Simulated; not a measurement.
**H3NOSn: molecular dynamics**

Purpose: to follow the molecule's vibrations and see whether its bonds hold. The start is relaxed first. Runs: 150 steps of 0.5 fs at constant energy, with velocities drawn for 500 K; 150 steps of 0.25 fs at constant energy, with velocities drawn for 400 K. SMILES of the start: [NH2][Sn][OH].

Method: RKS PBE0/def2-SVP.

### 1 The system as given

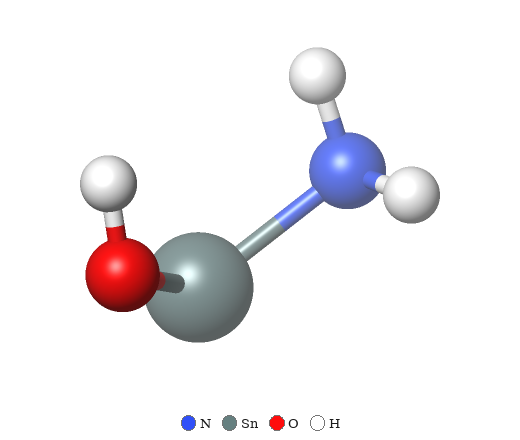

Start, viewed from a chosen angle; nitrogen blue, tin teal, oxygen red, hydrogen white.

As a file:

```xyz
6

N    -0.9875   -0.2306   -0.9053
Sn    0.2815   -1.2890    0.2173
O     1.5647   -0.0659    1.0510
H    -0.3891    0.3661   -1.6063
H    -1.4715    0.5049   -0.2925
H     1.0440    0.6504    1.4897
```

### 2 Relaxing the start

input.yaml

```yaml
crystal:
  periodic: [false, false, false]
  atoms:
    - { symbol: "N", position_ang: [-0.9875, -0.2306, -0.9053] }
    - { symbol: Sn, position_ang: [0.2815, -1.289, 0.2173] }
    - { symbol: O, position_ang: [1.5647, -0.0659, 1.051] }
    - { symbol: H, position_ang: [-0.3891, 0.3661, -1.6063] }
    - { symbol: H, position_ang: [-1.4715, 0.5049, -0.2925] }
    - { symbol: H, position_ang: [1.044, 0.6504, 1.4897] }
basis:
  gaussian: { orbitals: def2-SVP }
hamiltonian:
  xc: pbe0
relax:
  f_tol: 0.02
  max_steps: 40
scf:
  lower_state_search: "off"
output:
  orbitals: {}
```

The run is started by

```console
> dft run input.yaml --threads 1 --pin off --max-ram 2048MiB --backend cpu --events-out ev --progress --plain --runs-dir out
```

Log (excerpt; [...] marks lines left out):

```text
Warning: RAYON_NUM_THREADS=1 ignored (pool sized by the plan → 1); use --threads N
[...]
Functional definition: PBE0
[...]
842 factors; integrals over basis functions are off by at most 1.6e-4 eV
[...]
mean field -9410.47981265 eV, -345.8287544627 hartree, gradient 2.6e-6 eV, S^2 0.000000; 0 other end points of the search recorded, 0 dependent functions left out
[...]
reference -9410.47983675 eV, -345.8287553482 hartree; 20, 20 occupied and 49, 49 virtual orbitals, 842 factors
relax step   1: F+E_penalty+E_count = -9410.47981265 eV  Δ(F+E_penalty+E_count) = +0.000e0 eV  max|allowed force component| = 3.708e0 eV/Å  Δτ_max = 0.0000 Å  (16 SCF iters, accepted)
[...]
relax step   4: F+E_penalty+E_count = -9410.96601553 eV  Δ(F+E_penalty+E_count) = -7.092e-2 eV  max|allowed force component| = 1.415e0 eV/Å  Δτ_max = 0.0974 Å  (21 SCF iters, accepted)
[...]
relax step   7: F+E_penalty+E_count = -9411.21391330 eV  Δ(F+E_penalty+E_count) = -8.784e-2 eV  max|allowed force component| = 1.273e0 eV/Å  Δτ_max = 0.1952 Å  (20 SCF iters, accepted)
[...]
relax step  10: F+E_penalty+E_count = -9411.46309410 eV  Δ(F+E_penalty+E_count) = -2.735e-2 eV  max|allowed force component| = 1.898e-1 eV/Å  Δτ_max = 0.1994 Å  (19 SCF iters, accepted)
[...]
relax step  13: F+E_penalty+E_count = -9411.47302878 eV  Δ(F+E_penalty+E_count) = +2.526e-4 eV  max|allowed force component| = 1.846e-1 eV/Å  Δτ_max = 0.0288 Å  (21 SCF iters, rejected (line search))
[...]
relax step  14: F+E_penalty+E_count = -9411.47483322 eV  Δ(F+E_penalty+E_count) = -1.552e-3 eV  max|allowed force component| = 2.893e-2 eV/Å  Δτ_max = 0.0140 Å  (22 SCF iters, accepted)
[...]
relax step  15: F+E_penalty+E_count = -9411.47524310 eV  Δ(F+E_penalty+E_count) = -4.099e-4 eV  max|allowed force component| = 1.741e-3 eV/Å  Δτ_max = 0.0111 Å  (22 SCF iters, accepted)
Total energy: -9411.47526672 eV, -345.8653367250 hartree
Atom 0 at    -0.662875     0.027338    -0.832187 Å, force     0.000509    -0.000152     0.000021 eV/Å
Atom 1 at     0.695661    -1.315367    -0.118634 Å, force    -0.000488     0.001741    -0.000017 eV/Å
Atom 2 at     1.274761    -0.215668     1.453261 Å, force     0.000100    -0.001047    -0.000569 eV/Å
Atom 3 at    -1.219649    -0.132822    -1.666392 Å, force     0.000300    -0.000504     0.001587 eV/Å
Atom 4 at    -0.885438     0.932363    -0.426576 Å, force     0.000651     0.000025    -0.000517 eV/Å
Atom 5 at     0.839641     0.640056     1.544427 Å, force    -0.001072    -0.000064    -0.000505 eV/Å
Dipole moment:    -0.349971     0.162083    -0.324060 e Å
Checks for a lower state left out: stability, starts, cluster_reference, orbital_swaps, neighbouring_geometries, increment
```

Run time: 33 s. Hardware: 1 thread of Arm Neoverse V1, shared host; peak memory 0.13 GiB.

Step by step:

```csv
step,energy from step 1 (eV),largest force component (eV/Å)
1,0.0000,3.7075
2,-0.4153,1.7737
3x,-0.3566,3.3364
4,-0.4862,1.4146
5,-0.5728,0.7493
6,-0.6463,0.5542
7,-0.7341,1.2731
8,-0.8238,1.6046
9,-0.9559,0.3205
10,-0.9833,0.1898
11,-0.9935,0.0601
12x,-0.9699,0.8249
13x,-0.9932,0.1846
14,-0.9950,0.0289
15,-0.9954,0.0017
```

Step 1 is the start. 3 steps were tried and not accepted (marked x).

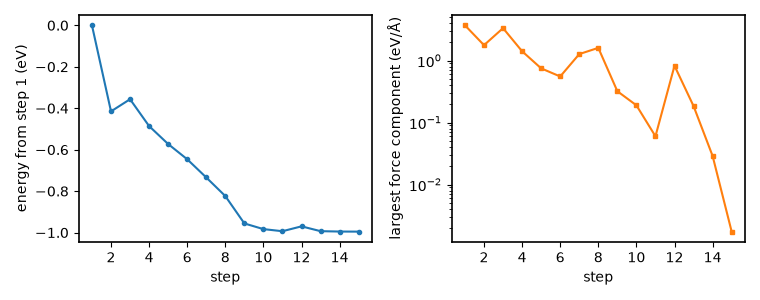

Energy and largest force along the relaxation.

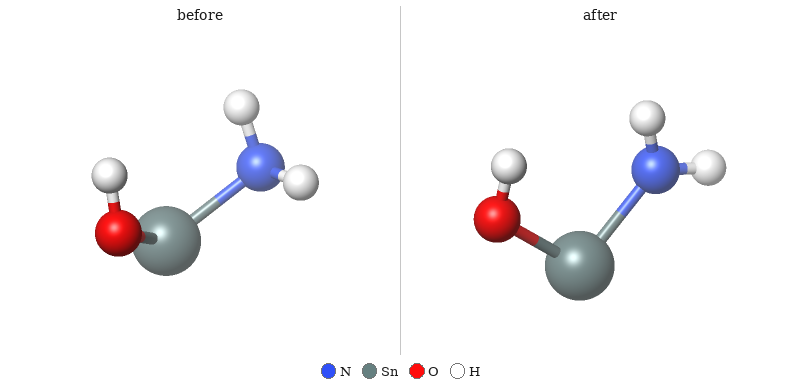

Before and after, at one scale.

After: Bond lengths: N1–Sn2 2.039 Å, Sn2–O3 2.004 Å, N1–H4 1.016 Å, N1–H5 1.016 Å, O3–H6 0.964 Å. Angles: N1–Sn2–O3 96.1°, Sn2–N1–H4 123.3°, Sn2–N1–H5 126.3°, H4–N1–H5 110.4°, Sn2–O3–H6 115.5°.

### 3 Run 1

150 steps of 0.5 fs at constant energy, with velocities drawn for 500 K, from the relaxed start.

input.yaml

```yaml
crystal:
  periodic: [false, false, false]
  atoms:
    - { symbol: "N", position_ang: [-0.662875, 0.027338, -0.832187] }
    - { symbol: Sn, position_ang: [0.695661, -1.315367, -0.118634] }
    - { symbol: O, position_ang: [1.274761, -0.215668, 1.453261] }
    - { symbol: H, position_ang: [-1.219649, -0.132822, -1.666392] }
    - { symbol: H, position_ang: [-0.885438, 0.932363, -0.426576] }
    - { symbol: H, position_ang: [0.839641, 0.640056, 1.544427] }
basis:
  gaussian: { orbitals: def2-SVP }
hamiltonian:
  xc: pbe0
md:
  timestep: 0.5
  n_steps: 150
  ensemble: nve
  temperature: 500.0
  initial_velocities: maxwell_boltzmann
  seed: 251224
scf:
  lower_state_search: "off"
```

The run is started by

```console
> dft run input.yaml --threads 1 --pin off --max-ram 2048MiB --backend cpu --events-out ev --progress --plain --runs-dir out
```

Log (excerpt; [...] marks lines left out):

```text
Warning: RAYON_NUM_THREADS=1 ignored (pool sized by the plan → 1); use --threads N
[...]
[... 1 set-up line as earlier in the session ...]
[...]
838 factors; integrals over basis functions are off by at most 2.4e-4 eV
[...]
mean field -9411.47525304 eV, -345.8653362223 hartree, gradient 4.4e-6 eV, S^2 0.000000; 0 other end points of the search recorded, 0 dependent functions left out
[...]
reference -9411.47527669 eV, -345.8653370914 hartree; 20, 20 occupied and 49, 49 virtual orbitals, 838 factors
md step     0: t =     0.00 fs  T =   500.0 K  F+E_penalty+E_count = -9411.47525304 eV  E_kin = 0.258520 eV  conserved = -9411.21673305 eV  (15 SCF iters)
[...]
md step    19: t =     9.50 fs  T =   248.2 K  F+E_penalty+E_count = -9411.34480928 eV  E_kin = 0.128346 eV  conserved = -9411.21646366 eV  (22 SCF iters)
[...]
md step    38: t =    19.00 fs  T =   147.7 K  F+E_penalty+E_count = -9411.29252724 eV  E_kin = 0.076381 eV  conserved = -9411.21614608 eV  (22 SCF iters)
[...]
md step    57: t =    28.50 fs  T =   243.4 K  F+E_penalty+E_count = -9411.34192860 eV  E_kin = 0.125870 eV  conserved = -9411.21605862 eV  (21 SCF iters)
[...]
md step    74: t =    37.00 fs  T =   215.8 K  F+E_penalty+E_count = -9411.32773991 eV  E_kin = 0.111562 eV  conserved = -9411.21617762 eV  (22 SCF iters)
md step    75: t =    37.50 fs  T =   203.6 K  F+E_penalty+E_count = -9411.32130734 eV  E_kin = 0.105281 eV  conserved = -9411.21602679 eV  (22 SCF iters)
```

### 4 More of the same log: dynamics from the start

Output, continued (excerpt; [...] marks lines left out):

```text
md step    76: t =    38.00 fs  T =   194.4 K  F+E_penalty+E_count = -9411.31643100 eV  E_kin = 0.100498 eV  conserved = -9411.21593299 eV  (22 SCF iters)
[...]
md step    94: t =    47.00 fs  T =   304.0 K  F+E_penalty+E_count = -9411.37321542 eV  E_kin = 0.157156 eV  conserved = -9411.21605960 eV  (22 SCF iters)
[...]
md step   112: t =    56.00 fs  T =   358.1 K  F+E_penalty+E_count = -9411.40123658 eV  E_kin = 0.185161 eV  conserved = -9411.21607511 eV  (22 SCF iters)
[...]
md step   130: t =    65.00 fs  T =   212.1 K  F+E_penalty+E_count = -9411.32562604 eV  E_kin = 0.109659 eV  conserved = -9411.21596694 eV  (22 SCF iters)
[...]
md step   148: t =    74.00 fs  T =   121.2 K  F+E_penalty+E_count = -9411.27856100 eV  E_kin = 0.062682 eV  conserved = -9411.21587850 eV  (22 SCF iters)
[...]
md step   149: t =    74.50 fs  T =   107.8 K  F+E_penalty+E_count = -9411.27139869 eV  E_kin = 0.055752 eV  conserved = -9411.21564711 eV  (15 SCF iters)
[...]
md step   150: t =    75.00 fs  T =   108.8 K  F+E_penalty+E_count = -9411.27193572 eV  E_kin = 0.056278 eV  conserved = -9411.21565753 eV  (14 SCF iters)
Total energy: -9411.27195937 eV, -345.8578653176 hartree
Atom 0 at    -0.671295     0.089429    -0.790958 Å, force    -0.408131    -2.075393    -0.294395 eV/Å
Atom 1 at     0.701489    -1.320895    -0.115692 Å, force    -0.461317    -0.452206    -0.876354 eV/Å
Atom 2 at     1.243108    -0.217430     1.417038 Å, force     0.679476    -0.077447     0.453668 eV/Å
Atom 3 at    -1.374235    -0.252589    -1.473295 Å, force     0.644026     0.594445     0.459262 eV/Å
Atom 4 at    -0.515550     1.067759    -0.862095 Å, force     0.006480     1.134258    -0.056777 eV/Å
Atom 5 at     0.557342     0.440577     1.442457 Å, force    -0.460533     0.876344     0.314595 eV/Å
Dipole moment:    -0.271183     0.058241    -0.395366 e Å
Checks for a lower state left out: stability, starts, cluster_reference, orbital_swaps, neighbouring_geometries, increment
```

It took 4.8 min on 1 thread of Arm Neoverse V1, shared host; peak memory 0.11 GiB.

### 5 What the atoms did

The trajectory, every 11 steps (energies from step 0):

```csv
time (fs),T (K),potential energy change (meV/atom),total energy change (meV/atom)
0.0,500,0.0,0.00
5.5,367,11.5,0.05
11.0,166,29.0,0.17
16.5,108,34.0,0.14
22.0,209,25.2,0.07
27.5,264,20.4,0.05
33.0,239,22.6,0.10
38.5,191,26.8,0.13
44.0,257,21.1,0.12
49.5,329,14.8,0.08
55.0,375,10.8,0.05
60.5,276,19.4,0.11
66.0,190,26.9,0.16
71.5,150,30.2,0.10
75.0,109,33.9,0.18
```

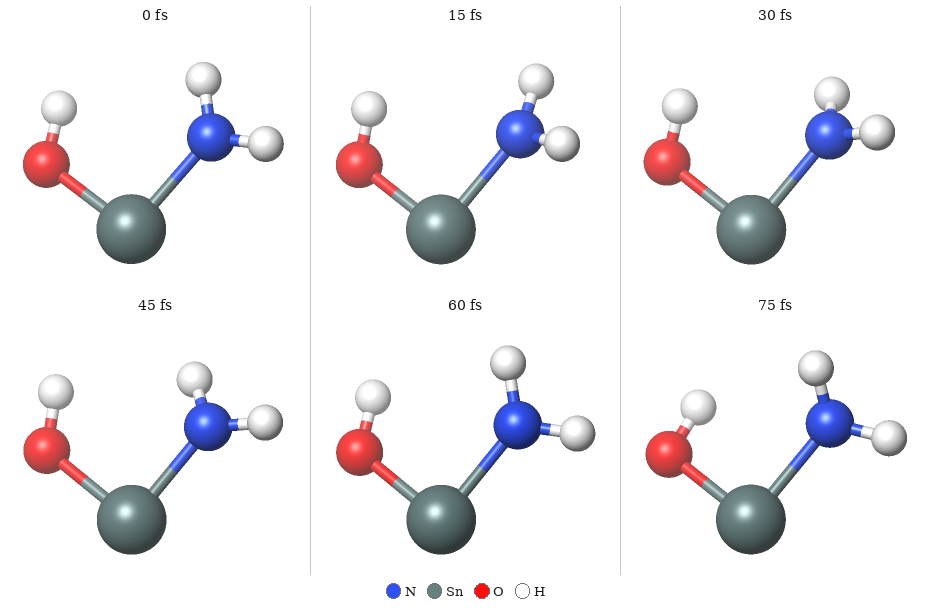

Six frames of the run, seen from a chosen angle. Sticks join atoms within a bonding distance in each frame.

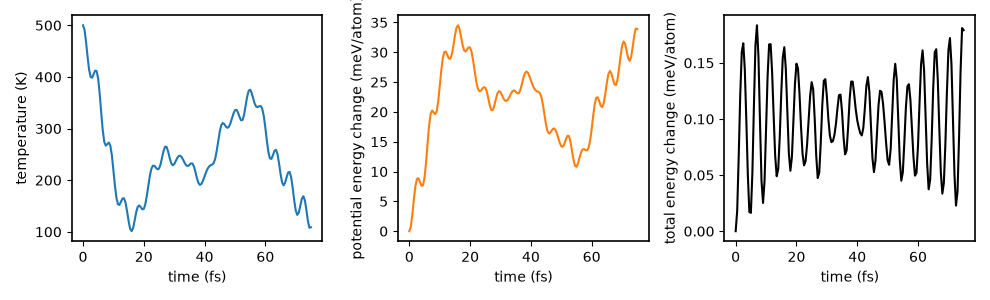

Time series of the run, each on its own scale.

(Part 1 of 2 ends here.)
